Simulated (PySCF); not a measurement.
## Excited-state calculation, with input and output: C3H3NO2

- system: C3H3NO2 (cyanomethyl formate), SMILES N#CCOC=O
- method: TDA CAM-B3LYP/def2-SVPD, vertical, gas phase, core orbitals frozen in the response (PySCF 2.14.0)

The geometry comes from this level: GFN2-xTB, MD frame at 5266.5 fs, 350 K.

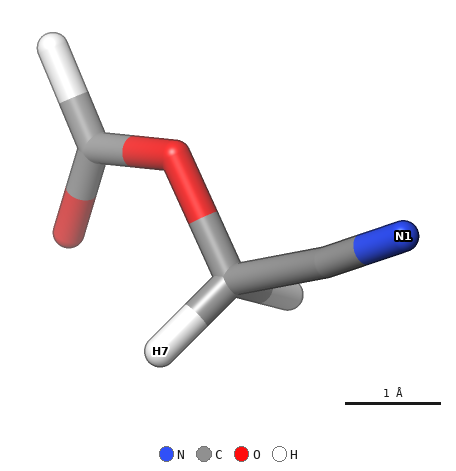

Figure 1. The structure as given in the input (stick view, seen at a tilt; atoms are numbered from 1 in the order of the input).

### Input
```
{"job": {"kind": "uv", "xc": "CAM-B3LYP", "basis": "def2-SVPD", "nstates": 4, "ntriplets": 0, "tda": true}, "charge": 0, "multiplicity": 1}
N     -1.941792    -0.000232    -4.335642
C     -2.140316    -0.558792    -3.374790
C     -2.629631    -1.217300    -2.107377
O     -3.079584    -0.072133    -1.357946
C     -3.644192    -0.435596    -0.232434
O     -3.745037    -1.561335     0.136954
H     -1.887900    -1.765109    -1.556293
H     -3.525230    -1.817644    -2.385339
H     -3.997489     0.487320     0.322117
```

The first line tells a small driver script what to run in PySCF; the rest is the geometry in Å.

Launched with:
```bash
OMP_NUM_THREADS=1 python <driver script> task.json out
```

### Output
```
coarse grid: 8352 points
cycle   1  E = -320.6607304420  dE =  1.129e+00  |g| = 9.826e-01  |ddm| = 4.078e+00
cycle   2  E = -320.3782248849  dE =  2.825e-01  |g| = 1.590e+00  |ddm| = 2.168e+00
cycle   3  E = -320.8595528566  dE = -4.813e-01  |g| = 1.786e-01  |ddm| = 1.426e+00
cycle   4  E = -320.8644428300  dE = -4.890e-03  |g| = 7.737e-02  |ddm| = 2.018e-01
cycle   5  E = -320.8655318534  dE = -1.089e-03  |g| = 1.031e-02  |ddm| = 7.425e-02
cycle   6  E = -320.8655542789  dE = -2.243e-05  |g| = 3.243e-03  |ddm| = 1.859e-02
cycle   7  E = -320.8655572310  dE = -2.952e-06  |g| = 7.913e-04  |ddm| = 6.140e-03
final grid: 83152 points
cycle   8  E = -320.9328777761  dE = -1.997e-05  |g| = 2.553e-03  |ddm| = 3.868e-02
cycle   9  E = -320.9328770239  dE =  7.522e-07  |g| = 3.373e-03  |ddm| = 5.918e-03
cycle  10  E = -320.9328791366  dE = -2.113e-06  |g| = 4.766e-04  |ddm| = 3.018e-03
cycle  11  E = -320.9328791727  dE = -3.610e-08  |g| = 2.737e-04  |ddm| = 6.867e-04
cycle  12  E = -320.9328791867  dE = -1.401e-08  |g| = 5.820e-05  |ddm| = 3.207e-04
cycle  13  E = -320.9328791875  dE = -7.951e-10  |g| = 1.074e-05  |ddm| = 7.822e-05
```

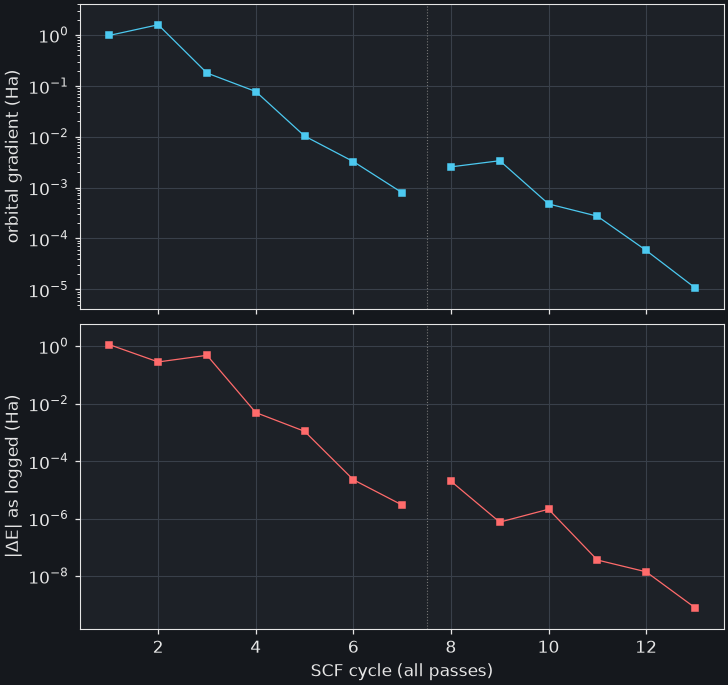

Figure 2. Convergence of the self-consistent field: orbital gradient and size of the energy change against the SCF cycle. The dotted line marks the change from a coarse to the final integration grid. The first 7 cycles use a coarse grid, the final grid takes over at cycle 8, and the field converges after 13 cycles in all.

```
converged SCF energy = -320.9328791875

Static polarisability (au): isotropic 46.204, principal 33.569 42.809 62.234

Singlet excitations
state   eV       nm        f      main configurations
  1   6.0581    204.7   0.00246   H->L 0.92
  2   7.8653    157.6   0.00109   H-2->L+2 0.40, H-1->L+2 0.36
  3   8.2819    149.7   0.01308   H-3->L+2 0.27, H->L+2 0.14, H-2->L+4 0.13
  4   8.3192    149.0   0.00582   H->L+1 0.39, H->L+2 0.18, H-3->L+4 0.12
```

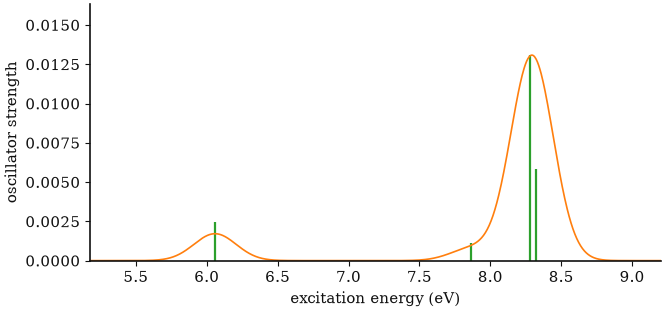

Figure 3. Computed excitations as sticks (degenerate states added up, dark ones marked on the axis), with a Gaussian envelope of 0.35 eV full width at half maximum, scaled to the tallest. Of the 4 states the lowest lies at 6.06 eV (f = 0.002); the strongest line is at 8.28 eV, or 150 nm (f = 0.013).

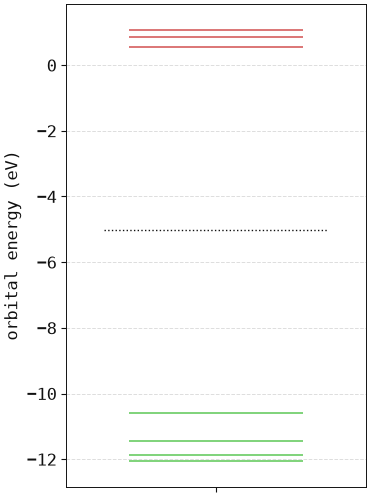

Figure 4. Orbital energies near the frontier; the dotted line parts filled from empty levels, and levels within 0.02 eV of each other stand side by side. Highest filled −10.59 eV, lowest empty 0.54 eV, 11.13 eV apart.

### Key numbers

```tsv
quantity	value
outcome	converged
total energy	−320.932879 hartree
HOMO	−10.59 eV
LUMO	0.54 eV
dipole moment	2.07 D
mean polarisability	46.20 a.u.
lowest excitation	6.06 eV
hardware	1 CPU thread, shared host
wall time	8.8 s
peak memory	0.65 GiB
```

Hardware: one thread of AMD EPYC 7B13. The machine was shared with other jobs.
